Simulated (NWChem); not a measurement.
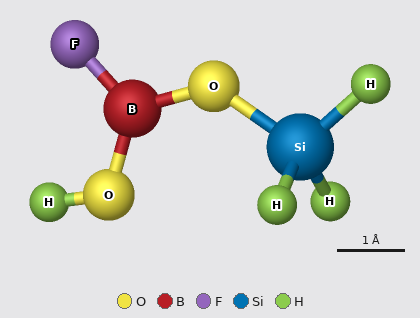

Figure 1. The structure (ball-and-stick view, seen at a tilt). Bond lengths as drawn: B–F 1.33 Å, B–O 1.35 to 1.36 Å, H–O 0.96 Å, H–Si 1.48 Å and O–Si 1.65 Å.

# Single-point calculation, with input and output: BSiH₄O₂F

The run: single-point calculation of BSiH₄O₂F. Method and program: CCSD(T)/6-31G*, RHF (NWChem 7.3.0).

The geometry comes from this level: PBE0-D4/def2-TZVP.

**The input**
```
start mymol
title "BFH4O2Si"
memory stack 880 mb heap 220 mb global 1100 mb

geometry units angstroms noautosym nocenter noautoz
 O     -1.614100     0.556700     0.394000
 B     -0.395400     1.157100     0.352700
 F     -0.277300     2.450800     0.657900
 O      0.708900     0.466900     0.006200
 Si     0.934200    -1.114900    -0.425000
 H     -2.322500     1.149900     0.654100
 H      2.381900    -1.273900    -0.690900
 H      0.154500    -1.427600    -1.647800
 H      0.518200    -2.011000     0.681800
end

basis "ao basis" spherical bse
 * library 6-31G*
end

scf
 thresh 1e-08
 maxiter 80
 noprint "final vectors analysis"
end

ccsd
 freeze core 9
 maxiter 60
end

task ccsd(t) energy
```

Machine: 1 thread of Intel Xeon @ 2.50GHz (Skylake/Cascade Lake), 32 GiB of memory available, shared host.

Run as:
```bash
nwchem mymol.nw > mymol.out
```

**What the program printed**
```
Northwest Computational Chemistry Package (NWChem) 7.3.0
             --------------------------------------------------------

           Job information
           ---------------

    nwchem branch   = 7.3.0
    use scalapack   = T
    input           = mymol.nw
    prefix          = mymol.
    data base       = ./mymol.db
    status          = startup
    nproc           =        1

           Memory information
           ------------------

    heap     =     28835840 doubles =      220.0 Mbytes
    stack    =    115343357 doubles =      880.0 Mbytes
    global   =    144179200 doubles =     1100.0 Mbytes (distinct from heap & stack)
    total    =    288358397 doubles =     2200.0 Mbytes
    verify   = yes
    hardfail = no

           Directory information
           ---------------------

  0 permanent = .
  0 scratch   = .

                                NWChem Input Module
                                -------------------

                                     BFH4O2Si
                                     --------

 Scaling coordinates for geometry "geometry" by  1.889725989
 (inverse scale =  0.529177249)

                             Geometry "geometry" -> ""
                             -------------------------

 Output coordinates in angstroms (scale by  1.889725989 to convert to a.u.)

  No.       Tag          Charge          X              Y              Z
 ---- ---------------- ---------- -------------- -------------- --------------
    1 O                    8.0000    -1.61410000     0.55670000     0.39400000
    2 B                    5.0000    -0.39540000     1.15710000     0.35270000
    3 F                    9.0000    -0.27730000     2.45080000     0.65790000
    4 O                    8.0000     0.70890000     0.46690000     0.00620000
    5 Si                  14.0000     0.93420000    -1.11490000    -0.42500000
    6 H                    1.0000    -2.32250000     1.14990000     0.65410000
    7 H                    1.0000     2.38190000    -1.27390000    -0.69090000
    8 H                    1.0000     0.15450000    -1.42760000    -1.64780000
    9 H                    1.0000     0.51820000    -2.01100000     0.68180000

      Atomic Mass
      -----------

      O                 15.994910
      B                 11.009310
      F                 18.998400
      Si                27.976930
      H                  1.007825

 Effective nuclear repulsion energy (a.u.)     222.1062411893

            Nuclear Dipole moment (a.u.)
            ----------------------------
        X                 Y               Z
 ---------------- ---------------- ----------------
     3.9619995077    31.8613470853     7.4330482035

            XYZ format geometry
            -------------------
     9
 geometry
 O                    -1.61410000     0.55670000     0.39400000
 B                    -0.39540000     1.15710000     0.35270000
 F                    -0.27730000     2.45080000     0.65790000
 O                     0.70890000     0.46690000     0.00620000
 Si                    0.93420000    -1.11490000    -0.42500000
 H                    -2.32250000     1.14990000     0.65410000
 H                     2.38190000    -1.27390000    -0.69090000
 H                     0.15450000    -1.42760000    -1.64780000
 H                     0.51820000    -2.01100000     0.68180000

 ==============================================================================
                                internuclear distances
 ------------------------------------------------------------------------------
       center one      |      center two      | atomic units |  angstroms
 ------------------------------------------------------------------------------
    2 B                |   1 O                |     2.56851  |     1.35920
    3 F                |   2 B                |     2.52174  |     1.33445
    4 O                |   2 B                |     2.54652  |     1.34756
    5 Si               |   4 O                |     3.12736  |     1.65493
    6 H                |   1 O                |     1.81391  |     0.95988
    7 H                |   5 Si               |     2.79770  |     1.48048
    8 H                |   5 Si               |     2.80352  |     1.48356
    9 H                |   5 Si               |     2.80359  |     1.48360
 ------------------------------------------------------------------------------
                         number of included internuclear distances:          8
 ==============================================================================

 ==============================================================================
                                 internuclear angles
 ------------------------------------------------------------------------------
        center 1       |       center 2       |       center 3       |  degrees
 ------------------------------------------------------------------------------
    2 B                |   1 O                |   6 H                |   113.39
    1 O                |   2 B                |   3 F                |   120.04
    1 O                |   2 B                |   4 O                |   121.09
    3 F                |   2 B                |   4 O                |   118.87
    2 B                |   4 O                |   5 Si               |   131.92
    4 O                |   5 Si               |   7 H                |   106.41
    4 O                |   5 Si               |   8 H                |   110.16
    4 O                |   5 Si               |   9 H                |   110.17
    7 H                |   5 Si               |   8 H                |   110.08
    7 H                |   5 Si               |   9 H                |   110.08
    8 H                |   5 Si               |   9 H                |   109.89
 ------------------------------------------------------------------------------
                            number of included internuclear angles:         11
 ==============================================================================

 Summary of "ao basis" -> "" (spherical)
 ------------------------------------------------------------------------------
       Tag                 Description            Shells   Functions and Types
 ---------------- ------------------------------  ------  ---------------------
 *                           6-31G*                   on all atoms

                      Basis "ao basis" -> "ao basis" (spherical)
                      -----
  [basis functions not shown]

 Summary of "ao basis" -> "ao basis" (spherical)
 ------------------------------------------------------------------------------
       Tag                 Description            Shells   Functions and Types
 ---------------- ------------------------------  ------  ---------------------
 O                           6-31G*                  6       14   3s2p1d
 B                           6-31G*                  6       14   3s2p1d
 F                           6-31G*                  6       14   3s2p1d
 Si                          6-31G*                  8       18   4s3p1d
 H                           6-31G*                  2        2   2s

                                 NWChem SCF Module
                                 -----------------

                                     BFH4O2Si

  ao basis        = "ao basis"
  functions       =    82
  atoms           =     9
  closed shells   =    24
  open shells     =     0
  charge          =   0.00
  wavefunction    = RHF
  input vectors   = atomic
  output vectors  = ./mymol.movecs
  use symmetry    = F
  symmetry adapt  = F

 Summary of "ao basis" -> "ao basis" (spherical)
 ------------------------------------------------------------------------------
       Tag                 Description            Shells   Functions and Types
 ---------------- ------------------------------  ------  ---------------------
 O                           6-31G*                  6       14   3s2p1d
 B                           6-31G*                  6       14   3s2p1d
 F                           6-31G*                  6       14   3s2p1d
 Si                          6-31G*                  8       18   4s3p1d
 H                           6-31G*                  2        2   2s

 Forming initial guess at       0.1s

      Superposition of Atomic Density Guess
      -------------------------------------

 Sum of atomic energies:        -564.21736265

      Non-variational initial energy
      ------------------------------

 Total energy =    -565.947091
 1-e energy   =   -1222.025444
 2-e energy   =     433.972111
 HOMO         =      -0.402267
 LUMO         =       0.040524

 Starting SCF solution at       0.6s

 ----------------------------------------------
         Quadratically convergent ROHF

 Convergence threshold     :          1.000E-08
 Maximum no. of iterations :           80
 Final Fock-matrix accuracy:          1.000E-10
 ----------------------------------------------

              iter       energy          gnorm     gmax       time
             ----- ------------------- --------- --------- --------
                 1     -565.2065904868  1.31D+00  2.57D-01      1.7
                 2     -565.2943585903  3.36D-01  4.79D-02      4.1
                 3     -565.3040969397  1.83D-02  3.82D-03      6.8
                 4     -565.3041293157  1.17D-04  2.64D-05     11.3
                 5     -565.3041293171  5.22D-09  7.96D-10     19.9

       Final RHF  results
       ------------------

         Total SCF energy =   -565.304129317072
      One-electron energy =  -1225.364004843701
      Two-electron energy =    437.953634337359
 Nuclear repulsion energy =    222.106241189269

        Time for solution =     19.3s

             Final eigenvalues
             -----------------

              1
    1  -68.7943
    2  -26.2925
    3  -20.5879
    4  -20.5699
    5   -7.7039
    6   -6.1521
    7   -4.2588
    8   -4.2575
    9   -4.2575
   10   -1.6063
   11   -1.3924
   12   -1.3542
   13   -0.8146
   14   -0.7653
   15   -0.7487
   16   -0.6791
   17   -0.6786
   18   -0.6218
   19   -0.5834
   20   -0.5766
   21   -0.5599
   22   -0.5333
   23   -0.4727
   24   -0.4671
   25    0.1366
   26    0.1996
   27    0.2057
   28    0.2331
   29    0.2424
   30    0.2919
   31    0.3122
   32    0.3641
   33    0.4007
   34    0.4015

 center of mass
 --------------
 x =   0.05576253 y =   0.82199219 z =   0.19865737

 moments of inertia (a.u.)
 ------------------
         655.615527170252         229.957507600231         105.676964341230
         229.957507600231         388.828729315569        -179.524842293158
         105.676964341230        -179.524842293158         900.116432109756

  Mulliken analysis of the total density
  --------------------------------------

    Atom       Charge   Shell Charges
 -----------   ------   -------------------------------------------------------
    1 O    8     8.76   2.00  0.88  2.93  0.95  1.97  0.02
    2 B    5     4.01   2.00  0.45  1.24  0.00  0.10  0.22
    3 F    9     9.41   2.00  0.93  3.32  1.02  2.14  0.01
    4 O    8     8.75   2.00  0.87  2.96  0.94  1.97  0.01
    5 Si  14    13.08   2.00  2.00  5.98  0.87  1.67  0.16  0.15  0.26
    6 H    1     0.52   0.45  0.07
    7 H    1     1.15   0.51  0.65
    8 H    1     1.16   0.51  0.65
    9 H    1     1.16   0.51  0.65

       Multipole analysis of the density wrt the origin
       ------------------------------------------------

     L   x y z        total         open         nuclear
     -   - - -        -----         ----         -------
     0   0 0 0     -0.000000      0.000000     48.000000

     1   1 0 0     -0.516923      0.000000      3.962000
     1   0 1 0     -0.201643      0.000000     31.861347
     1   0 0 1      0.031185      0.000000      7.433048

     2   2 0 0    -24.531862      0.000000    178.248596
     2   1 1 0     -3.806109      0.000000   -123.179880
     2   1 0 1     -1.208309      0.000000    -57.195091
     2   0 2 0    -28.137778      0.000000    326.412255
     2   0 1 1      0.100487      0.000000     98.479583
     2   0 0 2    -25.931892      0.000000     44.187312

                   Four-Index Transformation
                   -------------------------
          Number of basis functions:             82
          Number of shells:                      40
          Number of occupied orbitals:           24
          Number of occ. correlated orbitals:    15
          Block length:                          16
          Superscript MO index range:     10 -   24
          Subscript MO index range:       10 -   82
          MO coefficients read from:  ./mymol.movecs
          Number of operator matrices in core:  240
          Half-transformed integrals produced

     Pass:    1     Index range:   10  -   24     Time:      4.80
 ------------------------------------------
 MP2 Energy (coupled cluster initial guess)
 ------------------------------------------
 Reference energy:           -565.304129317072352
 MP2 Corr. energy:             -0.666715667033147
 Total MP2 energy:           -565.970844984105497

 ****************************************************************************
              the segmented parallel ccsd program:    1 nodes
 ****************************************************************************

 level of theory    ccsd(t)
 number of core         9
 number of occupied    15
 number of virtual     58
 number of deleted      0
 total functions       82
 number of shells      40
 basis label          566

   ***** ccsd parameters *****
   iprt   =     0
   convi  =  0.100E-05
   maxit  =    60
   mxvec  =     5
 memory            144168596
  Using  1 OpenMP thread(s) in CCSD
  Failed reading restart vector from ./mymol.t2
  Using MP2 initial guess vector

 iter     correlation     delta       rms       T2     Non-T2      Main
             energy      energy      error      ampl     ampl      Block
                                                time     time      time
   1     -0.6745992094 -6.746D-01  5.807D-02    10.42     0.01     9.91
   2     -0.6914085476 -1.681D-02  1.249D-01    13.50     0.01    13.00
   3     -0.6928713502 -1.463D-03  1.263D-02    10.21     0.01     9.70
   4     -0.6952261944 -2.355D-03  4.674D-03    10.25     0.01     9.76
   5     -0.6954060114 -1.798D-04  3.294D-03    10.14     0.02     9.63
   6     -0.6953832728  2.274D-05  1.550D-04    10.10     0.01     9.62
   7     -0.6953814970  1.776D-06  1.758D-04    10.19     0.01     9.71
   8     -0.6953799484  1.549D-06  8.628D-05    11.00     0.01    10.50
   9     -0.6953794939  4.545D-07  5.869D-06    10.34     0.01     9.72
  10     -0.6953798050 -3.111D-07  1.006D-05    10.10     0.01     9.62
  11     -0.6953800395 -2.345D-07  2.415D-06    10.23     0.01     9.71
  12     -0.6953801325 -9.297D-08  4.156D-07    10.14     0.01     9.63
                  *************converged*************

 -----------
 CCSD Energy
 -----------
 Reference energy:            -565.304129317072352
 CCSD corr. energy:             -0.695380132456057
 Total CCSD energy:           -565.999509449528432

 --------------------------------
 Spin Component Scaled (SCS) CCSD
 --------------------------------
 Same spin contribution:                 -0.157771937401736
 Same spin scaling factor:                1.130000000000000
 Opposite spin contribution:             -0.537608195054321
 Opposite spin scaling fact.:             1.270000000000000
 SCS-CCSD correlation energy:            -0.861044696982950
 Total SCS-CCSD energy:                -566.165174014055310
 memory            144168596

*********triples calculation*********

nkpass=    1; nvpass=    1; memdrv=         294582; memtrn=         896561; memavail=      144167708
 memory available/node                      144167708
 total number of virtual orbitals        58
 number of virtuals per integral pass    58
 number of integral evaluations           1
 number of occupied per triples pass     15
 number of triples passes                 1

 commencing integral evaluation        1 at         131.65
  symmetry use  F
 commencing triples evaluation - blocking       1
 Time for integral evaluation pass     1        8.54
 Time for triples evaluation pass      1       26.33

 pseudo-e(mp4)  -0.16082161243673E-01
 pseudo-e(mp5)   0.16857714570883E-02
        e(t)    -0.14396389786584E-01

 --------------
 CCSD(T) Energy
 --------------
 Reference energy:                    -565.304129317072352

 CCSD corr. energy:                     -0.695380132456057
 T(CCSD) corr. energy:                  -0.016082161243673
 Total CCSD+T(CCSD) energy:           -566.015591610772049

 CCSD corr. energy:                     -0.695380132456057
 (T) corr. energy:                      -0.014396389786584
 Total CCSD(T) energy:                -566.013905839315044

 routine      calls  cpu(0)   cpu-min  cpu-ave  cpu-max   i/o
 aoccsd          1     0.04     0.04     0.04     0.04    0.00
 iterdrv         1     0.04     0.04     0.04     0.04    0.00
 pampt          12     0.29     0.29     0.29     0.29    0.00
 t2pm           12     0.63     0.63     0.63     0.63    0.00
 sxy            12     1.67     1.67     1.67     1.67    0.00
 ints      7736760    88.26    88.26    88.26    88.26    0.00
 t2eri        9840    23.63    23.63    23.63    23.63    0.00
 idx2         9840     4.93     4.93     4.93     4.93    0.00
 idx34          12     0.40     0.40     0.40     0.40    0.00
 ht2pm          12     0.66     0.66     0.66     0.66    0.00
 itm            12     4.55     4.55     4.55     4.55    0.00
 pdiis          12     0.10     0.10     0.10     0.10    0.00
 triples         1     0.00     0.00     0.00     0.00    0.00
 rdtrpo          1     0.03     0.03     0.03     0.03    0.00
 trpmos          1     8.54     8.54     8.54     8.54    0.00
 trpdrv          1     1.84     1.84     1.84     1.84    0.00
 dovvv      208800    13.95    13.95    13.95    13.95    0.00
 doooo      208800     4.37     4.37     4.37     4.37    0.00
 tengy      195750     5.99     5.99     5.99     5.99    0.00
 Total               159.90   159.90   159.90   159.90    0.00

 Task  times  cpu:      186.4s     wall:      186.4s
 Total times  cpu:      186.4s     wall:      186.4s
```

**Results in brief**

| quantity | value |
| --- | --- |
| outcome | converged |
| total energy | −566.013906 hartree |
| SCF energy | −565.304129 hartree |
| MP2 energy | −565.970845 hartree |
| CCSD energy | −565.999509 hartree |
| correlation energy | −0.709777 hartree |
| (T) correction | −0.014396 hartree |
| basis functions | 82 |
| wall time | 3.1 min |
| peak memory | 0.24 GiB |
